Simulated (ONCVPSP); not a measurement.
# O: generating and testing an ONCV potential

Task: generate the file, and judge it by its errors in other configurations, its logarithmic derivatives, its ghosts and its cutoff.

Method: ONCVPSP 4.0.1.1 (patched build), PBE, scalar-relativistic.

### 1 Starting point

Typed settings, in words:

- element: oxygen (O, Z = 8)
- type: optimised norm-conserving Vanderbilt (ONCV)
- frozen core: [He]
- valence charge: 6
- reference configuration: 2s2 2p4
- partial waves: 2s: rc 0.85 bohr, ncon 4, nbas 8, qcut 8 1/bohr, 2 projectors, debl 3.7 Ha; 2p: rc 1.20 bohr, ncon 5, nbas 10, qcut 14 1/bohr, 1 projector; d scattering state at 0.09 Ha: rc 0.85 bohr, ncon 3, nbas 6, qcut 12.3 1/bohr, local
- local potential: the d channel
- core correction: Teter function, fcfact 3, rcfact 1.1

An earlier all-electron run gives the scale for the radii.

All-electron outer shells of the reference configuration (PBE, scalar-relativistic, ld1.x):

```
shell  level (eV)  outermost node (bohr)  outermost maximum (bohr)
   1s     -514.70                      –                      0.13
   2s      -23.96                   0.28                      0.87
   2p       -9.03                      –                      0.82
```

### 2 Generating the potential

Contents of O.dat:

```
# ATOM AND REFERENCE CONFIGURATION
# atsym  z   nc   nv     iexc    psfile
  O 8.00    1    2        4      upf
#
#   n    l    f
    1    0    2.00
    2    0    2.00
    2    1    4.00
#
# PSEUDOPOTENTIAL AND OPTIMIZATION
# lmax
    2
#
#   l,   rc,      ep,       ncon, nbas, qcut
    0    0.85    0.00    4    8    8.00
    1    1.20    0.00    5   10   14.00
    2    0.85    0.09    3    6   12.30
#
# LOCAL POTENTIAL
# lloc, lpopt,  rc(5),   dvloc0
    2    5    0.85    0.00
#
# VANDERBILT-KLEINMAN-BYLANDER PROJECTORs
# l, nproj, debl
    0    2    3.70
    1    1    0.60
    2    0    3.20
#
# MODEL CORE CHARGE
# icmod, fcfact, rcfact
    3    3.00    1.10
#
# LOG DERIVATIVE ANALYSIS
# epsh1, epsh2, depsh
   -2.00    5.00    0.02
#
# OUTPUT GRID
# rlmax, drl
    6.00    0.01
#
# TEST CONFIGURATIONS
# ncnf
    4
# nvcnf
#   n    l    f
    2
    2    0    2.00
    2    1    3.00
#
    2
    2    0    2.00
    2    1    2.00
#
    2
    2    0    2.00
    2    1    1.00
#
    2
    2    0    2.00
    2    1    3.50
#
```

Run with:

```console
$ oncvpsp.x < O.dat > O.out
```

The output, O.out (without the consistency checks and plot data):

```text
ONCVPSP  (Optimized Norm-Conservinng Vanderbilt PSeudopotential)
scalar-relativistic version 4.0.1.1, modified

#   n    l    f        energy (Ha)
    1    0    2.00    -1.8914769E+01
    2    0    2.00    -8.8057190E-01
    2    1    4.00    -3.3186936E-01

Reference configufation results
  iterations    20
  all-electron total energy (Ha)   -7.50018258D+01

Begin loop to  construct optimized pseudo wave functions
and semi-local pseudopoentials for all angular momenta

   Wellstate for l =  0  n =  4
     eigenvalue =   2.8194
     asymptotic potential =   3.3194
     half-point radius =  2.7258

Calculating optimized projector #   1

 for l=   0

    Fraction of norm inside rc  0.322440
    Optimizing pswf for qcut=   8.00 a_B^-1,  ecut=  32.02 Ha
    Residual kinetic energy error=  2.34D-03 Ha

    Energy error per electron        Cutoff
         Ha          eV             Ha
         0.01000     0.27211       24.18
         0.00100     0.02721       55.52
         0.00010     0.00272      212.84
         0.00001     0.00027      252.53

Calculating optimized projector #   2

 for l=   0

    Fraction of norm inside rc  0.058581
    Optimizing pswf for qcut=   8.00 a_B^-1,  ecut=  32.02 Ha
    Residual kinetic energy error=  1.42D-03 Ha

    Energy error per electron        Cutoff
         Ha          eV             Ha
         0.01000     0.27211       21.61
         0.00100     0.02721       33.84
         0.00010     0.00272      100.64
         0.00001     0.00027      297.08

Calculating optimized projector #   1

 for l=   1

    Fraction of norm inside rc  0.561078
    Optimizing pswf for qcut=  13.98 a_B^-1,  ecut=  97.78 Ha
    Residual kinetic energy error=  8.83D-09 Ha

    Energy error per electron        Cutoff
         Ha          eV             Ha
         0.01000     0.27211       38.61
         0.00100     0.02721       53.35
         0.00010     0.00272       65.70
         0.00001     0.00027       75.80

   Wellstate for l =  2  n =  3
     eigenvalue =   0.0900
     asymptotic potential =   0.5900
     half-point radius = 23.5155

Calculating optimized projector #   1

 for l=   2

    Fraction of norm inside rc  0.000008
    Optimizing pswf for qcut=  12.32 a_B^-1,  ecut=  75.92 Ha
    Residual kinetic energy error=  2.20D-10 Ha

    Energy error per electron        Cutoff
         Ha          eV             Ha
         0.01000     0.27211        0.16
         0.00100     0.02721        0.43
         0.00010     0.00272        1.60
         0.00001     0.00027        6.48

Construct Vanderbilt / Kleinmman-Bylander projectors

B matrix Hermiticity error, ll=   0
   1   2   -2.1376E-04

  Orthonormal projector coefficients  1.5695E+01  3.4897E+00

Model core correction analysis
  based on d2Exc/dn_idn_j

d2excae - all-electron derivatives

   -5.340139D-02   -4.550065D-02
   -4.550282D-02   -4.343596D-02

d2excps - pseudofunction derivatives with no core correction

   -5.216404D-02   -4.725155D-02
   -4.725265D-02   -4.576024D-02

rms 2nd derivative error    1.806989E-03

rmatch, rhocmatch    0.3737   12.2679

Teter function model core charge with specified parameters

d2excps - pseudofunction derivatives with core correction

   -5.216153D-02   -4.731592D-02
   -4.731705D-02   -4.612203D-02

rms 2nd derivative error    1.958241E-03

Pseudoatom total energy  -15.783648

Diagnostic tests using Vanderbilt-Kleinman-Bylander pseudopotentials
  1 or more projectors used as specified by nproj input data

   l    rcore       rmatch      e in        delta e   norm test  slope test

   0   0.8532584   0.8791652  -0.8805719  -0.0000130   1.0000533   1.0009159
   0   0.8532584   0.8791652   2.8194281   0.0000288   1.0002708   1.0002708

   1   1.2071562   1.2438081  -0.3318694  -0.0000050   0.9999985   1.0000146

   2   0.8532584   0.8791652   0.0900000   0.0000108   1.0000005   1.0000005

 Testing for bound ghosts
   n   l    E NL Schr. Eq   E Basis Diag.   E Cutoff

   1   0       -0.880585       -0.823045    357.88

   2   1       -0.331874       -0.316407    270.55

 Testing for highly-localized positive-energy ghosts
       l    <radius>/rc     E Basis Diag.   E Cutoff

Test configuration 0

   n   l     f        eae           eps        diff
   1   0  2.0000  -18.91476935
   2   0  2.0000   -0.88057190   -0.88058493   -1.30D-05
   2   1  4.0000   -0.33186936   -0.33187440   -5.05D-06

    Total energies and differences
      AE_ref= -7.50018258D+01  AE_tst= -7.50018258D+01  dif=  0.00D+00
      PS_ref= -1.57836475D+01  PS_tst= -1.57836475D+01  dif=  1.07D-14
      PSP excitation error= -1.07D-14

Test configuration 1

   n   l     f        eae           eps        diff
   1   0  2.0000  -19.60819054
   2   0  2.0000   -1.45761465   -1.45798469   -3.70D-04
   2   1  3.0000   -0.89851879   -0.89805250    4.66D-04

    Total energies and differences
      AE_ref= -7.50018258D+01  AE_tst= -7.43980121D+01  dif=  6.04D-01
      PS_ref= -1.57836475D+01  PS_tst= -1.51799453D+01  dif=  6.04D-01
      PSP excitation error=  1.11D-04

Test configuration 2

   n   l     f        eae           eps        diff
   1   0  2.0000  -20.49678569
   2   0  2.0000   -2.14418580   -2.14421578   -3.00D-05
   2   1  2.0000   -1.58911092   -1.58590614    3.20D-03

    Total energies and differences
      AE_ref= -7.50018258D+01  AE_tst= -7.31637494D+01  dif=  1.84D+00
      PS_ref= -1.57836475D+01  PS_tst= -1.39471611D+01  dif=  1.84D+00
      PSP excitation error=  1.59D-03

Test configuration 3

   n   l     f        eae           eps        diff
   1   0  2.0000  -21.56493167
   2   0  2.0000   -2.92121457   -2.91792778    3.29D-03
   2   1  1.0000   -2.38713604   -2.37464226    1.25D-02

    Total energies and differences
      AE_ref= -7.50018258D+01  AE_tst= -7.11841145D+01  dif=  3.82D+00
      PS_ref= -1.57836475D+01  PS_tst= -1.19744783D+01  dif=  3.81D+00
      PSP excitation error=  8.54D-03

Test configuration 4

   n   l     f        eae           eps        diff
   1   0  2.0000  -19.23557616
   2   0  2.0000   -1.15363347   -1.15383658   -2.03D-04
   2   1  3.5000   -0.59818768   -0.59809131    9.64D-05

    Total energies and differences
      AE_ref= -7.50018258D+01  AE_tst= -7.47708363D+01  dif=  2.31D-01
      PS_ref= -1.57836475D+01  PS_tst= -1.55526611D+01  dif=  2.31D-01
      PSP excitation error=  3.02D-06
```

Run time: 4.3 s. Hardware: 1 thread of Intel Xeon Platinum 8259CL at 2.50GHz, shared host.

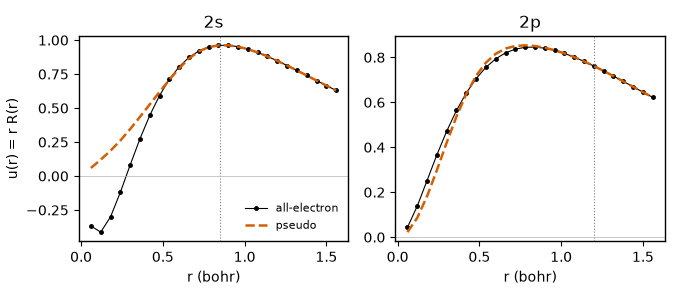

All-electron and pseudo partial waves (2s, 2p), with the matching radii dotted. The curves join 26 sampled radii.

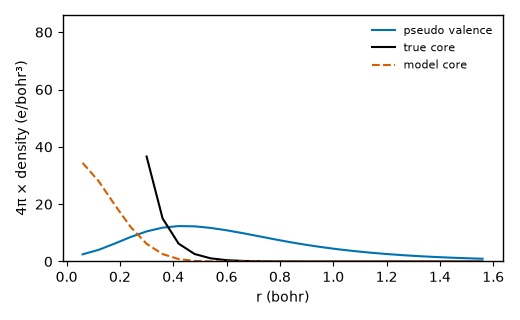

Valence density, true core and model core. The true core is left out near the nucleus, where the program caps it.

### 3 The configuration tests of the same run

Excitation and ionisation energies from 2s2 2p4, with the error of the potential.

| valence configuration | charge | ΔE all-electron (eV) | error AE − PS (meV) |
| --- | --- | --- | --- |
| 2s2 2p3 | +1 | 16.431 | +3.0 |
| 2s2 2p2 | +2 | 50.017 | +43 |
| 2s2 2p1 | +3 | 103.885 | +232 |
| 2s2 2p3.5 | +0.5 | 6.286 | +0.1 |

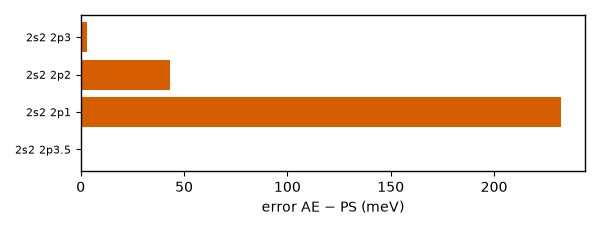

Error of the potential in each test configuration.

### 4 Logarithmic derivatives

Taken from the files of the generation run. The phase is arctan(r·R′/R) of the radial function R, unwrapped, with energies in Ha. A pole is an energy at which the radial function vanishes at the test radius. The pseudo phase is shifted by a multiple of π to meet the all-electron one at the reference energy. Levels narrower than the energy grid can be missing from the poles. The last column is the largest difference on the grid between −0.5 and +0.5 Ha.

| channel | radius (bohr) | reference (Ha) | poles AE | poles PS | window around the reference with phases within 0.05 rad (Ha) | largest difference near zero (rad) |
| --- | --- | --- | --- | --- | --- | --- |
| s | 0.86 | -0.88 | none | none | the whole range | 0.000 |
| p | 1.22 | -0.33 | 1.29 | 1.30 | below 3.9 | 0.001 |
| d | 0.86 | 0.09 | none | none | the whole range | 0.000 |

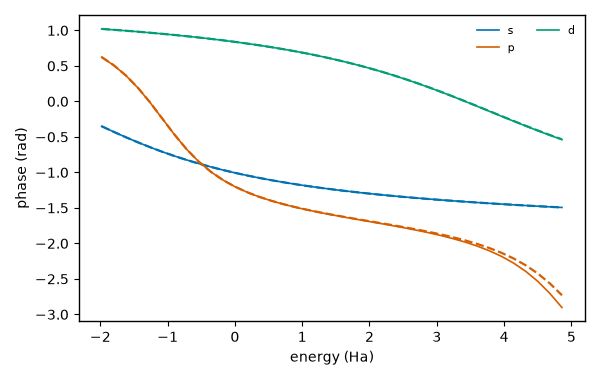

All-electron (solid) and pseudo (dashed) phases against energy.

### 5 Convergence and ghost test

From the same output: the cutoffs (Ha) at which the residual kinetic energy of the hardest occupied pseudo-wave falls to 1 and 0.1 mHa per electron are 56 Ha and 213 Ha.

The program's own ghost test: no bound ghost flagged; no localised positive-energy state flagged.

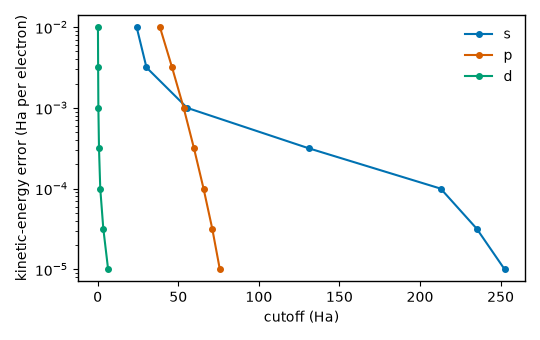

Convergence profile of the first projector's wave in each channel.

### 6 Results

| quantity | value |
| --- | --- |
| cutoffs for 1 and 0.1 mHa per electron, occupied waves | 56 Ha and 213 Ha |
| bound ghosts | none found |
| GHOST(+) flags | none at low energy |
| largest test error (AE − PS) | +232 meV, for 2s2 2p1 |
| largest phase difference near zero energy, channels read | 0.001 rad |
| rms error of d²Exc/dn², without and with the model core | 1.81 and 1.96 mHa |

**Reading.** The worst unpolarised test, 2s2 2p1, is off by 232 meV on 103.9 eV; by total energies transferability rates as fair for so large an energy. That test lies far up in energy; among those under 40 eV, nearer to bonding, the largest error is 3.0 meV. By its cutoff, 56 Ha for the looser tolerance, it is hard. The tighter tolerance needs 213 Ha, and converged work needs a cutoff nearer that. The program's ghost test flags no bound state. Near zero energy the phases of the channels with partial waves agree within 0.001 rad. These are tests on the free atom; a crystal test is still owed.
